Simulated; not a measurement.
# Offsets and T(E) for GaN/MgO, part 5 of 5

Wanted: offsets, T(E) and decay with thickness for GaN/MgO. The lead is GaN rock salt(001) and the layer set into it MgO rock salt(001), on a common net of side 3.019 Å (+0.0 % and +0.5 % against typed lattice constants near PBE's). Layer spacings come from each crystal relaxed along the normal on that net, and the joins take the mean spacing. The first steps treat the bulk crystals alone.

PBE DFT, plane waves, PAW files (the session's first sound run).

So far. Step 12 (Aligning the bands): The valence offset is -2.43 eV. Inside the windows the averaged potential varies by 0.0021 eV at most, within the program's limit of 0.03 eV. By hand: the valence edge lies +6.462 eV from the mean potential in the first crystal and +4.840 eV in the second, and the means differ by -0.811 eV across the join, so the offset is (+4.840) − (+6.462) + (-0.811) = -2.433 eV. Step 14 (Relaxing the interfaces): The largest force component on a free atom ends at 0.012 eV/Å.

### Step 15. T(E) with relaxed joins, stack GaN 8 / MgO 7, barrier thickness 14.86 Å

This step: PBE DFT, plane waves, PAW files; ballistic transmission by layer matching, the first crystal as both leads.

T(E) again on the relaxed positions.

Input file input.yaml:

```yaml
crystal:
  lattice:
    - [3.019, 0.0, 0.0]
    - [0.0, 3.019, 0.0]
    - [1.5095, 1.5095, 31.9166624063]
  atoms:
    - { symbol: "N", position: [-0.0003865148, -0.0003865148, 0.0007721825] }
    - { symbol: Ga, position: [0.4994028748, 0.4994028748, 0.0011935808] }
    - { symbol: "N", position: [0.4665807531, 0.4665807531, 0.0668384939] }
    - { symbol: Ga, position: [-0.0334192469, -0.0334192469, 0.0668384939] }
    - { symbol: "N", position: [-0.0668384939, -0.0668384939, 0.1336769877] }
    - { symbol: Ga, position: [0.4331615061, 0.4331615061, 0.1336769877] }
    - { symbol: "N", position: [0.3997422592, 0.3997422592, 0.2005154816] }
    - { symbol: Ga, position: [-0.1002577408, -0.1002577408, 0.2005154816] }
    - { symbol: "N", position: [-0.1336769877, -0.1336769877, 0.2673539755] }
    - { symbol: Ga, position: [0.3663230123, 0.3663230123, 0.2673539755] }
    - { symbol: "N", position: [0.3329037653, 0.3329037653, 0.3341924693] }
    - { symbol: Ga, position: [-0.1670962347, -0.1670962347, 0.3341924693] }
    - { symbol: "N", position: [-0.2005154816, -0.2005154816, 0.4010309632] }
    - { symbol: Ga, position: [0.2994845184, 0.2994845184, 0.4010309632] }
    - { symbol: "N", position: [0.2664517862, 0.2664517862, 0.4670972746] }
    - { symbol: Ga, position: [-0.2333376033, -0.2333376033, 0.4666758763] }
    - { symbol: O, position: [-0.2676728842, -0.2676728842, 0.5353475332] }
    - { symbol: Mg, position: [0.2326658998, 0.2326658998, 0.5346697148] }
    - { symbol: O, position: [0.1992898809, 0.1992898809, 0.6014213514] }
    - { symbol: Mg, position: [-0.300781712, -0.300781712, 0.6015645118] }
    - { symbol: O, position: [-0.3338607268, -0.3338607268, 0.6677219459] }
    - { symbol: Mg, position: [0.1661498982, 0.1661498982, 0.6677007022] }
    - { symbol: O, position: [0.1330326357, 0.1330326357, 0.7339347285] }
    - { symbol: Mg, position: [-0.3669673643, -0.3669673643, 0.7339347285] }
    - { symbol: O, position: [-0.4000740018, -0.4000740018, 0.8001475112] }
    - { symbol: Mg, position: [0.0999153733, 0.0999153733, 0.8001687549] }
    - { symbol: O, position: [0.0667753906, 0.0667753906, 0.8664481056] }
    - { symbol: Mg, position: [-0.4331530165, -0.4331530165, 0.8663049453] }
    - { symbol: O, position: [-0.4662618443, -0.4662618443, 0.9325219239] }
    - { symbol: Mg, position: [0.0333993716, 0.0333993716, 0.9331997422] }
kpoints:
  mp_grid: { grid: [8, 8, 1] }
scf:
  occupations: { method: fermi_dirac, width: 0.02585 }
  max_iter: 120
hamiltonian:
  xc: pbe
output:
  eigenvalues: true
  dos: null
  transmission:
    leads: [[6, 8]]
    kpoints: [[0.0, 0.0], [0.1745, 0.1745]]
    e_range: [-1.7, 2.2]
    de: 0.05
  write_potential: true
  write_density: true
  volumetric_format: npy
checkpoint:
  write: relaxed.run
  compress: false
  write_wavefunctions: false
```

Started as:

```bash
dft run input.yaml --threads 4 --pin off --max-ram 10240MiB --backend cpu --events-out ev --progress --plain --runs-dir out
```

Numbers of over 12 decimals in the logs are rounded to 6 here.

What it wrote:

```text
Warning: the atoms were moved onto the symmetric positions of the space group found under crystal.symmetry.tolerance 1.0e-5 (fractional; no operation is sought that the atoms, as they stand in a round, miss by more than twice it, and no atom is moved by as much as it), and the run uses the moved positions. Before a round's move an operation carried an atom to 7.53e-6 Å from where it should land, the largest such dist [...]
[...]
Crystal: 30 atoms, lattice volume = 290.900 Å³
Basis set: ecut = 420 eV, 5591 PW (Γ)
Bands: 158, of which v1, the nominal top of the filled ones, is band 128 counted from 1 (127 counted from 0)
Symmetry: 4 space group operations
k-points: 21 of 64
[...]
SCF iter   1: F=—  HF=-50794.473319 eV  |F-HF|=—  |Δ(HF+E_count)|=         —  Δρ=2.22e-3  dr2=8.65e-2  ethr=1.77e-3  ⟨swp⟩=6.5  Hψ=13690  notcnv=0  defer=75
[...]
SCF iter   9: F=-50794.460293 eV  HF=-50794.460293 eV  |F-HF|=4.65e-8  |Δ(HF+E_count)|=   5.39e-7  Δρ=5.71e-6  dr2=9.03e-8  ethr=3.91e-11  ⟨swp⟩=9.4  Hψ=16021  notcnv=0
SCF 1 converged in 9 iterations: F = -50794.460293 eV  dr2 = 9.03e-8
[...]
transmission: 11 of 88 steps passed
transmission: 19 of 88 steps passed
[...]
transmission: 88 of 88 steps passed
SCF converged after 9 iterations
Free energy (F): -50794.460293 eV
[...]
Internal energy: -50794.460293 eV  (E = F + TS)
E sigma→0 (E₀):  -50794.460293 eV
Entropy (-TS):   -0.000000 eV (-0.000 meV/atom)
Fermi energy:    11.623539 eV
[...]
--- Band table (eV; the first three rows and the last of 21) ---
  k-point 0: bands = [... 124 lower, 10.5407, 10.5407, 10.7387, 10.7387, 11.9404, 12.5920, 13.2576, 13.3769, ... 26 higher]
  k-point 1: bands = [... 124 lower, 10.6771, 10.7336, 10.7693, 10.8624, 12.9252, 13.4673, 14.0970, 14.1896, ... 26 higher]
  k-point 2: bands = [... 124 lower, 10.8001, 10.8346, 10.9953, 11.1363, 14.4378, 14.8615, 15.3235, 15.5594, ... 26 higher]
  k-point 20: bands = [... 124 lower, 8.2560, 8.2630, 8.5209, 8.5216, 12.0318, 12.0319, 13.0172, 13.0173, ... 26 higher]
--- Transmission ---
  basis      : 81 plane waves across, 44 finite elements along
  points     : 2, as listed
[...]
channels       : 0.000000e0 a spin
[...]
slowest decay  : 0.0931 /Å at (0.0000, 0.0000)
  junction   : crystal 0 to crystal 0, 8.16 to 37.95 Å
    transmission   : 0.000000e0 a spin
[...]
```

Wall time 8.6 s (4 threads of AMD EPYC 9R45, shared host); peak memory 1.6 GiB.

This step gave:

* free energy: -50794.4603 eV
* Fermi energy: 11.62 eV
* potential step in the lower lead: 4.7 meV

One spin. The transmission, mean over the listed wavevectors by energy, zero at the Fermi level:

| energy (eV) | transmission, mean over the listed wavevectors |
| --- | --- |
| -1.5000 | 0.00113 |
| -1.2500 | 4.1e-4 |
| -1.0000 | 1.1e-4 |
| -0.7500 | 1.6e-9 |
| -0.5000 | 2.6e-10 |
| -0.2500 | 0 |
| 0.0000 | 0 |
| 0.2500 | 9.9e-12 |
| 0.5000 | 5.6e-9 |
| 0.7500 | 1.7e-7 |
| 1.0000 | 2.9e-6 |
| 1.2500 | 6.3e-5 |
| 1.5000 | 0.00729 |
| 1.5500 | 0.0384 |
| 1.7500 | 0.0149 |
| 2.0000 | 0.0237 |

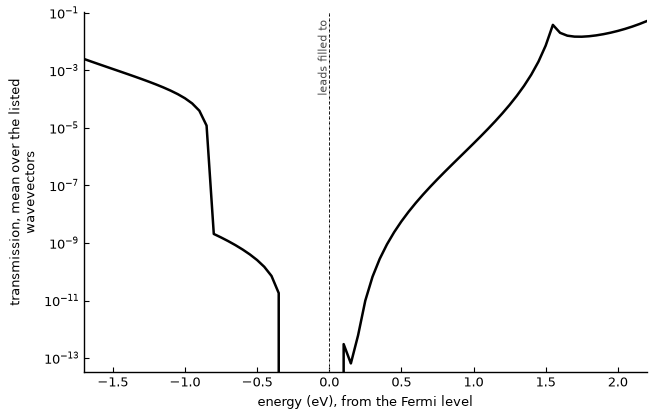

Transmission, mean over the listed wavevectors, plotted against energy.

At the listed wavevectors the lead's channels close after -0.35 eV and open again at +0.10 eV (grid energies). At +0.30 eV, 0.2 eV over the upper of these grid energies, the mean transmission is 6.7e-11, and at -0.55 eV it is 4.0e-10. In the worse lead the potential repeats within 4.7 meV, which the program lets pass.

### Step 16. Band offsets on the relaxed joins

This step: Band offsets by the line-up of averaged potentials, PBE DFT, plane waves, PAW files.

The spacings at the joins set the interface dipole, so the alignment is repeated on the relaxed stack.

Input file align.yaml:

```yaml
offset:
  left: { bulk: { run: GaN.run }, window: [5.864, 10.13], period: 2.1333 }
  right: { bulk: { run: MgO.run }, window: [21.837, 26.08], period: 2.1215 }
  interface: { run: relaxed.run, axis: 3 }
```

Started as:

```bash
dft align-bands align.yaml -- --threads 4 --pin off
```

What it wrote:

```text
valence offset -2.029 eV, conduction offset +1.983 eV (right less left)
[...]
line-up -0.4071 eV
  of the cell's run: the potential's macroscopic average varies by 0.0626 eV from 21.837 to 26.080 Å, more than 0.03 eV: the crystal is too thin there to have an interior, or the window reaches out of it, or the period is not the layers'
```

The job ended after 0.06 s (4 threads).

Numbers from this step:

```
valence-band offset                            : -2.029 eV
conduction-band offset                         : 1.983 eV
line-up of the mean potentials                 : -0.4071 eV
climb of the potential across the left window  : -0.003339 eV
climb of the potential across the right window : -0.006918 eV
```

The valence offset is -2.03 eV. The program warns that the averaged potential varies by up to 0.063 eV inside a window, over its limit of 0.03 eV, so these middles are not quite bulk-like. By hand: the valence edge lies +6.462 eV from the mean potential in the first crystal and +4.840 eV in the second, and the means differ by -0.407 eV across the join, so the offset is (+4.840) − (+6.462) + (-0.407) = -2.029 eV.

### Step 17. A check of the settings

This step: PBE DFT, plane waves, PAW files; ballistic transmission by layer matching, the first crystal as both leads; changed: scf.eigensolver.kind = "davidson", scf.initial_density.chi_scale = 0.3.

System of this step: GaN (8) / MgO (1). The cell holds 18 atoms: 8 N, 8 Ga, 1 O and 1 Mg. Its edges and angles: a = 3.019 Å, b = 3.019 Å, c = 19.306 Å, α = 85.5°, β = 85.5°, γ = 90.0°. Regions: 0: GaN, 16 atoms (8 N and 8 Ga); 1: MgO, 2 atoms (1 O and 1 Mg). The structure's axis is c.

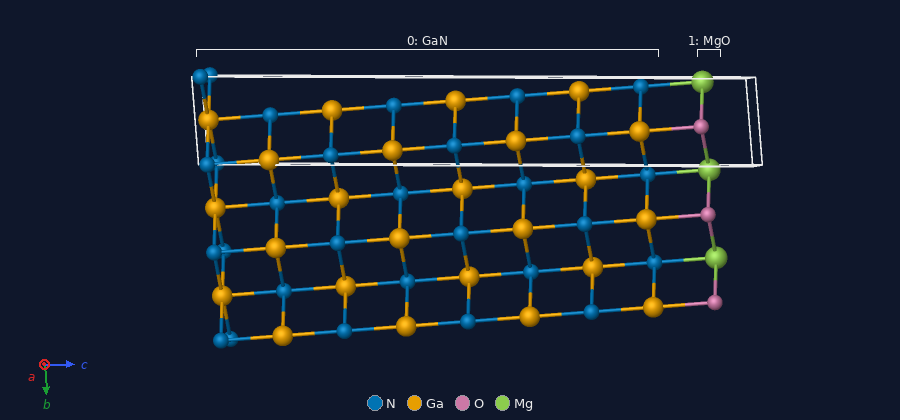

The cell of this step (nitrogen blue, gallium orange, oxygen pink, magnesium green). 1×3×1 cells are drawn. Some periodic images of atoms are drawn too.

This run repeats an earlier one, its twin (the barrier run, GaN 8 / MgO 1), with two settings changed (scf.eigensolver.kind, scf.initial_density.chi_scale; files written aside). It is meant to test whether the numerical route changes the result or only the time. Where the input is shown as a difference, that is against the step before, not the twin.

Input file input.yaml:

```yaml
crystal:
  lattice:
    - [3.019, 0.0, 0.0]
    - [0.0, 3.019, 0.0]
    - [1.5095, 1.5095, 19.1876030489]
  atoms:
    - { symbol: "N", position: [0.0, 0.0, 0.0] }
    - { symbol: Ga, position: [0.5, 0.5, 0.0] }
    - { symbol: "N", position: [0.4444104186, 0.4444104186, 0.1111791629] }
    - { symbol: Ga, position: [-0.0555895814, -0.0555895814, 0.1111791629] }
    - { symbol: "N", position: [-0.1111791629, -0.1111791629, 0.2223583257] }
    - { symbol: Ga, position: [0.3888208371, 0.3888208371, 0.2223583257] }
    - { symbol: "N", position: [0.3332312557, 0.3332312557, 0.3335374886] }
    - { symbol: Ga, position: [-0.1667687443, -0.1667687443, 0.3335374886] }
    - { symbol: "N", position: [-0.2223583257, -0.2223583257, 0.4447166515] }
    - { symbol: Ga, position: [0.2776416743, 0.2776416743, 0.4447166515] }
    - { symbol: "N", position: [0.2220520928, 0.2220520928, 0.5558958144] }
    - { symbol: Ga, position: [-0.2779479072, -0.2779479072, 0.5558958144] }
    - { symbol: "N", position: [-0.3335374886, -0.3335374886, 0.6670749772] }
    - { symbol: Ga, position: [0.1664625114, 0.1664625114, 0.6670749772] }
    - { symbol: "N", position: [0.1108729299, 0.1108729299, 0.7782541401] }
    - { symbol: Ga, position: [-0.3891270701, -0.3891270701, 0.7782541401] }
    - { symbol: O, position: [-0.444563535, -0.444563535, 0.8891270701] }
    - { symbol: Mg, position: [0.055436465, 0.055436465, 0.8891270701] }
kpoints:
  mp_grid: { grid: [8, 8, 1] }
scf:
  occupations: { method: fermi_dirac, width: 0.02585 }
  max_iter: 120
  eigensolver: { kind: davidson }
  initial_density: { chi_scale: 0.3 }
hamiltonian:
  xc: pbe
output:
  eigenvalues: true
  transmission:
    leads: [[6, 8]]
    kpoints: [[0.0, 0.0], [0.1745, 0.1745]]
    e_range: [-1.7, 2.2]
    de: 0.05
  write_potential: true
  write_density: true
  volumetric_format: npy
```

Started as:

```bash
dft run input.yaml --threads 4 --pin off --max-ram 10240MiB --backend cpu --events-out ev --progress --plain --runs-dir out
```

What it wrote:

```text
[...]
Crystal: 18 atoms, lattice volume = 174.883 Å³
Basis set: ecut = 420 eV, 3333 PW (Γ)
Bands: 98, of which v1, the nominal top of the filled ones, is band 80 counted from 1 (79 counted from 0)
Symmetry: 4 space group operations
k-points: 21 of 64
[...]
SCF iter   1: F=—  HF=-35918.472507 eV  |F-HF|=—  |Δ(HF+E_count)|=         —  Δρ=3.35e-1  dr2=2.66e3  ethr=1.00e-1  ⟨swp⟩=5.4  Hψ=6055  notcnv=0
[...]
SCF iter  21: F=-35829.578300 eV  HF=-35829.578300 eV  |F-HF|=2.33e-8  |Δ(HF+E_count)|=   7.50e-8  Δρ=3.87e-6  dr2=4.34e-8  ethr=9.99e-11  ⟨swp⟩=4.1  Hψ=4910  notcnv=0  defer=2
SCF 1 converged in 21 iterations: F = -35829.578300 eV  dr2 = 4.34e-8
[...]
transmission: 7 of 48 steps passed
transmission: 11 of 48 steps passed
[...]
transmission: 48 of 48 steps passed
SCF converged after 21 iterations
Free energy (F): -35829.578300 eV
[...]
Internal energy: -35829.578245 eV  (E = F + TS)
E sigma→0 (E₀):  -35829.578272 eV
Entropy (-TS):   -0.000055 eV (-0.003 meV/atom)
Fermi energy:    12.537822 eV
[...]
--- Band table (eV; the first three rows and the last of 21) ---
  k-point 0: bands = [... 76 lower, 11.5847, 11.7256, 11.8310, 11.8310, 13.0358, 13.4924, 14.1775, 14.7828, ... 14 higher]
  k-point 1: bands = [... 76 lower, 11.7290, 11.8336, 11.8754, 11.9535, 14.0219, 14.4261, 15.1406, 15.4606, ... 14 higher]
  k-point 2: bands = [... 76 lower, 11.8621, 11.9204, 12.0636, 12.2263, 15.5329, 15.8398, 16.4253, 16.7157, ... 14 higher]
  k-point 20: bands = [... 76 lower, 9.2795, 9.3730, 9.4959, 9.6681, 12.6763, 13.2719, 13.7666, 14.3895, ... 14 higher]
--- Transmission ---
  basis      : 81 plane waves across, 24 finite elements along
  points     : 2, as listed
[...]
channels       : 0.000000e0 a spin
[...]
slowest decay  : 0.1325 /Å at (0.1745, 0.1745)
  junction   : crystal 0 to crystal 0, 8.16 to 25.22 Å
    transmission   : 0.000000e0 a spin
[...]
```

The job ended after 6.7 s (4 threads; peak memory 0.88 GiB; 26 s of CPU time).

This step gave:

| Quantity | Value |
| --- | --- |
| free energy | -35829.5783 eV |
| Fermi energy | 12.54 eV |
| potential step in the lower lead | 2.3 meV |

One spin. The transmission, mean over the listed wavevectors by energy, zero at the Fermi level:

| energy (eV) | transmission, mean over the listed wavevectors |
| --- | --- |
| -1.5000 | 0.876 |
| -1.2500 | 0.644 |
| -1.0000 | 0.565 |
| -0.7500 | 0.331 |
| -0.5000 | 0.100 |
| -0.2500 | 0.0349 |
| 0.0000 | 0 |
| 0.2500 | 0 |
| 0.5000 | 0.0100 |
| 0.7500 | 0.0310 |
| 1.0000 | 0.0811 |
| 1.2500 | 0.225 |
| 1.5000 | 0.499 |
| 1.7500 | 0.277 |
| 2.0000 | 0.503 |

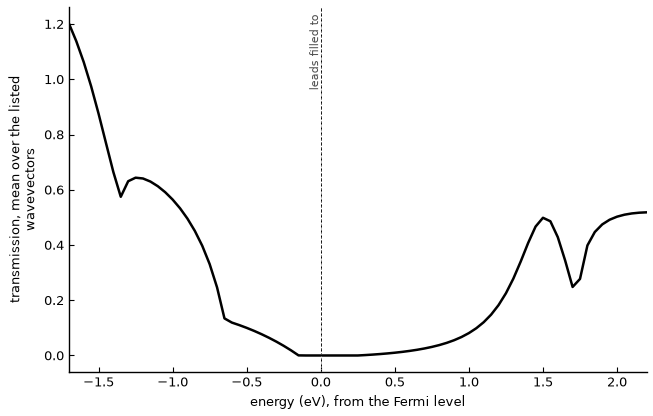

Transmission, mean over the listed wavevectors, plotted against energy.

The mean transmission between -1.70 and +2.20 eV is 0.306 against 0.306 in the twin: no change within 1 %, at 2.0 times the CPU time.

### Step 18. Outcome

```json
{"valence-band offset (barrier less lead)": "-2.43 eV", "conduction-band offset (barrier less lead)": "1.58 eV", "valence-band offset, relaxed joins": "-2.03 eV", "conduction-band offset, relaxed joins": "1.98 eV"}
```

**Reading.** On joins as laid the valence offset is -2.43 eV and the conduction offset +1.58 eV. The second crystal's gap straddles the lead's (type I), so it is a barrier for electrons and for holes. The offsets join the lowest edges, whatever their valley, so carriers of one wavevector can meet a higher barrier. On relaxed joins the offsets are -2.03 and +1.98 eV, of the same type. A semilocal functional narrows gaps, and that error enters the offsets. The transmission is the mean over the listed wavevectors alone, without spin-orbit coupling.

[Logs are printed without paths, hosts, clocks, repeated set-up lines and the standing remarks that a program may print on its own settings, such as how far it seeks lower states.]

[Hosts, paths, dates, database ids (printed as entryN), source tags and the programs' standing remarks are cut or masked in the printed files.]
